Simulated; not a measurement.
## Single-point calculation, with input and output: BN

System: BN (P6₃mc, 4 atoms in the cell).
Method: DFT PBEsol, scalar-relativistic, plane waves, PAW, no spin polarisation.

The structure was built on a prototype by a generator; it need not be a known phase.

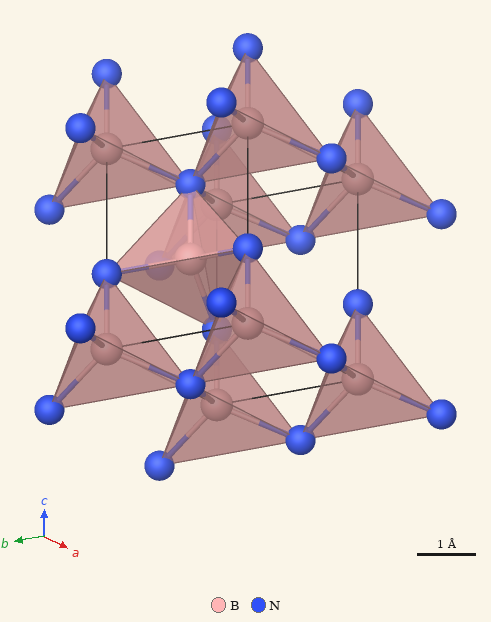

**Figure 1.** The structure (polyhedral view of the cell of the calculation, seen at an oblique angle; polyhedra are completed across the faces of the cell).

### Input file
```yaml
crystal:
  lattice:
    - [2.563971, 0.0, 0.0]
    - [-1.281985, 2.220464, 0.0]
    - [0.0, 0.0, 4.186946]
  atoms:
    - { symbol: B, position: [0.0, 0.0, 0.0] }
    - { symbol: "N", position: [0.0, 0.0, 0.375] }
    - { symbol: B, position: [0.33333333, 0.66666667, 0.5] }
    - { symbol: "N", position: [0.33333333, 0.66666667, 0.875] }
basis:
  ecutwfc: 420
kpoints:
  mp_grid: { grid: [9, 9, 4] }
hamiltonian:
  xc: pbesol
scf:
  occupations: { method: gaussian, width: 0.1 }
output:
  forces: true
  stress: true
  eigenvalues: true
```

Run on 1 thread of Arm Neoverse V2, 24 GiB of memory available, shared host.

Launched with:
```bash
dft run input.yaml --threads 1 --pin off --max-ram 2560MiB --backend cpu --events-out ev --progress --plain --runs-dir out
```

### Log
```
Engine: dft, aarch64-unknown-linux-gnu
Pseudopotentials: kind: paw
Pseudopotential: B, paw, valence charge 3, recommended cutoff 420 eV (normal), B.paw
Pseudopotential: N, paw, valence charge 5, recommended cutoff 420 eV (normal), N.paw
Functional definition: PBEsol
  exchange = pbesol_x
  correlation = pbesol_c
Crystal: 4 atoms, lattice volume = 23.837 Å³
Basis set: ecut = 420 eV, 463 PW (Γ), exchange–correlation on 36×36×60 points (8 copies of the dense FFT grid, shifted against one another)
Bands: 12, of which v1, the nominal top of the filled ones, is band 8 counted from 1 (7 counted from 0)
Symmetry: 12 space group operations
Space group: P63mc (ITA 186), of the structure as read, at distance tolerance 2.9e-5 Å
k-points: 36 of 324 (time reversal used)
Non-local potential: B, projectors of the file, l = 0: 2, l = 1: 2, l = 2: 1
Non-local potential: N, projectors of the file, l = 0: 2, l = 1: 2, l = 2: 1
PAW form: soft (Blöchl's): semilocal exchange-correlation on the pseudo side does not see the compensation charge
PAW frozen core: B, regenerated for the run's functional, and the local potential with it (the file was generated under x = pbe(κ = 0.804, μ = 0.2195149727645171), c = pbe(β = 0.06672455060314922))
PAW frozen core: N, regenerated for the run's functional, and the local potential with it (the file was generated under x = pbe(κ = 0.804, μ = 0.2195149727645171), c = pbe(β = 0.06672455060314922))
PAW one-centre angular grid: B, 110 points (default); XC on 64 Gauss nodes
PAW one-centre angular grid: N, 110 points (default); XC on 64 Gauss nodes
Initial density: superposition of atomic densities (neutral atoms: chi_scale 0, normalization atom), corrected by the library's trained network
Initial wavefunctions: pseudopotential atomic-orbital guess
Functional: x = pbesol(κ = 0.804, μ = 0.12345679012345678), c = pbesol(β = 0.046)
SCF iter   1: F=—  HF=-1067.599676 eV  |F-HF|=—  |Δ(HF+E_count)|=         —  Δρ=1.13e-2  dr2=2.34e-2  ethr=1.77e-3  ⟨swp⟩=4.7  Hψ=2228  notcnv=0
preconditioner: auto → none  [insulator: Δε(μ)=4.958 eV  Ē_g=17.415 eV  σ=0.100 eV  W_gap=1.00  n_scr=2 (ndim 8)  ℏωp=30.4 eV  f_vac=0.000  D(μ)=0.00/eV (n_scr^D=0)  ε∞_Penn≈4.1]
SCF iter   2: F=—  HF=-1067.592496 eV  |F-HF|=—  |Δ(HF+E_count)|=   7.18e-3  Δρ=3.17e-3  dr2=1.77e-3  ethr=1.46e-4  ⟨swp⟩=2.8  Hψ=1029  notcnv=0
SCF iter   3: F=—  HF=-1067.591990 eV  |F-HF|=—  |Δ(HF+E_count)|=   5.06e-4  Δρ=9.44e-4  dr2=1.40e-4  ethr=1.11e-5  ⟨swp⟩=2.2  Hψ=681  notcnv=0
SCF iter   4: F=—  HF=-1067.591971 eV  |F-HF|=—  |Δ(HF+E_count)|=   1.87e-5  Δρ=1.15e-4  dr2=9.94e-7  ethr=8.75e-7  ⟨swp⟩=2.3  Hψ=730  notcnv=0
SCF iter   5: F=—  HF=-1067.591969 eV  |F-HF|=—  |Δ(HF+E_count)|=   1.72e-6  Δρ=6.96e-6  dr2=5.08e-9  ethr=6.21e-9  ⟨swp⟩=2.3  Hψ=708  notcnv=0
SCF iter   6: F=-1067.591969 eV  HF=-1067.591969 eV  |F-HF|=4.48e-11  |Δ(HF+E_count)|=   2.74e-9  Δρ=1.06e-6  dr2=9.09e-11  ethr=3.18e-11  ⟨swp⟩=1.4  Hψ=1353  notcnv=0
SCF 1 converged in 6 iterations: F = -1067.591969 eV  dr2 = 9.09e-11
  greatest PAW one-centre occupation: 0.784 electrons in one spin orbital (limit 2), on the N atom at site 3 (counted from 0), in its partial waves of l = 0
```

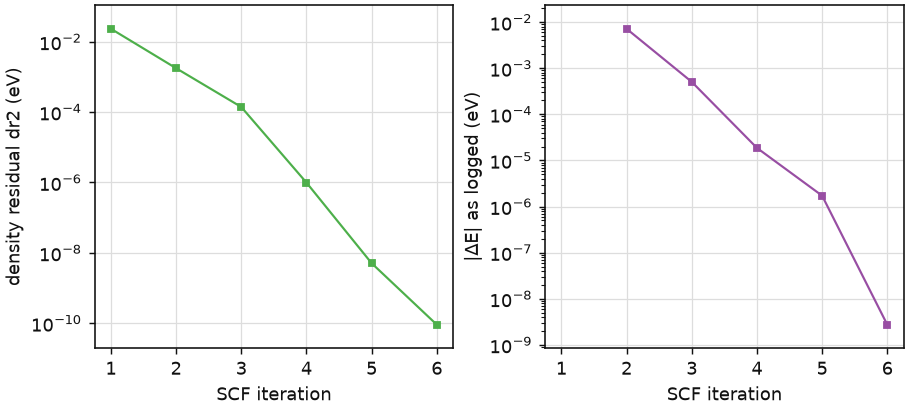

**Figure 2.** Convergence of the self-consistent field: density residual dr2 and size of the energy change against the SCF iteration. The residual falls at every step.

```
SCF converged after 6 iterations
Free energy (F): -1067.591969 eV
Harris-Foulkes:  -1067.591969 eV  (|F-HF|=4.48e-11)
Internal energy: -1067.591969 eV  (E = F + TS)
E sigma→0 (E₀):  -1067.591969 eV
Fermi energy:    13.662493 eV
--- Per-component energies (eV) ---
  E_band       = 50.273224
  E_kinetic    = 369.054762
  E_local      = -352.556409  (includes V_loc(G=0)·N_el)
  E_nonlocal   = 113.300389
  E_hartree    = 98.292963
  E_xc         = -185.138941
  E_vxc        = -231.117639  (∫ρ·V_xc dr)
  E_paw        = -396.981031  (= ΣΔE_a)
  E_vpaw       = -44.993918  (= ΣTr[D̂ρ^β])
  E_aug_tail   = 0.000197  (compensation charges beyond the density's cutoff)
  E_ewald      = -713.649519
  E_core_change = 0.085620  (= ΣΔE_core)
  E_smearing   = -0.000000  (= −TS)
  E_closure    = 0.000000  (closes the sum)
  Σ components = -1067.591969   (vs F -1067.591969, Δ=0.00e0)
--- Forces (eV/Å), atoms counted from 1 ---
  atom   1  B     -0.00000000    -0.00000000     0.02198173
  atom   2  N      0.00000000     0.00000000    -0.02198311
  atom   3  B      0.00000000     0.00000000     0.02198173
  atom   4  N     -0.00000000    -0.00000000    -0.02198311
  max |Σ_I F_I| component: 2.75e-6 eV/Å
--- Stress (GPa, compression-positive) ---
       -9.201542      -0.000000       0.000000
       -0.000000      -9.201542       0.000000
        0.000000       0.000000       2.912733
  P = ⅓ Tr σ = -5.1635 GPa (-51.635 kbar)
--- Band table (eV; the first three rows and the last of 36) ---
  k-point 0: bands = ["-9.1802", "-4.9017", "0.2555", "8.9234", "8.9234", "10.9264", "11.1296", "11.1296", "19.3100", "19.3100", "20.0298", "20.2502"]
  k-point 1: bands = ["-8.8006", "-6.0502", "2.0621", "9.1310", "9.1924", "9.1924", "10.7359", "10.7359", "19.7518", "19.7518", "20.2581", "20.3064"]
  k-point 2: bands = ["-7.6954", "-7.6954", "5.5524", "5.5524", "9.9038", "9.9038", "9.9038", "9.9038", "20.3048", "20.3048", "20.8862", "20.8862"]
  k-point 35: bands = ["-3.7479", "-3.7479", "2.2866", "2.2866", "3.4144", "3.4144", "8.1978", "8.1978", "20.4773", "20.4773", "21.2579", "21.2579"]
```

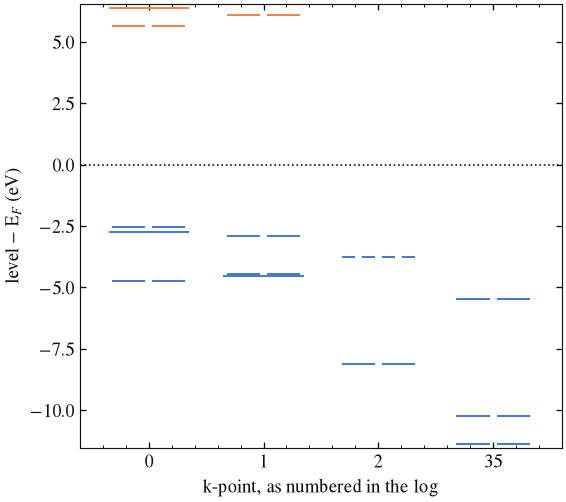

**Figure 3.** Kohn–Sham levels near the Fermi level (dotted) at the few k-points that the log prints; levels within 0.02 eV of each other stand side by side. Among these points the highest filled and lowest empty levels are 8.18 eV apart; the gap on the full mesh, 5.07 eV, has an edge at a point that isn't printed.

### Summary

- outcome: converged
- space group (tolerance 0.01 Å): P6₃mc (186)
- electrons treated: 16
- free energy: −1067.5920 eV
- Fermi energy: 13.662 eV
- gap on the k-point mesh: 5.07 eV
- pressure: −5.16 GPa
- largest force (length of the vector): 0.022 eV/Å
- wall time: 1 s
- peak memory: 0.26 GiB
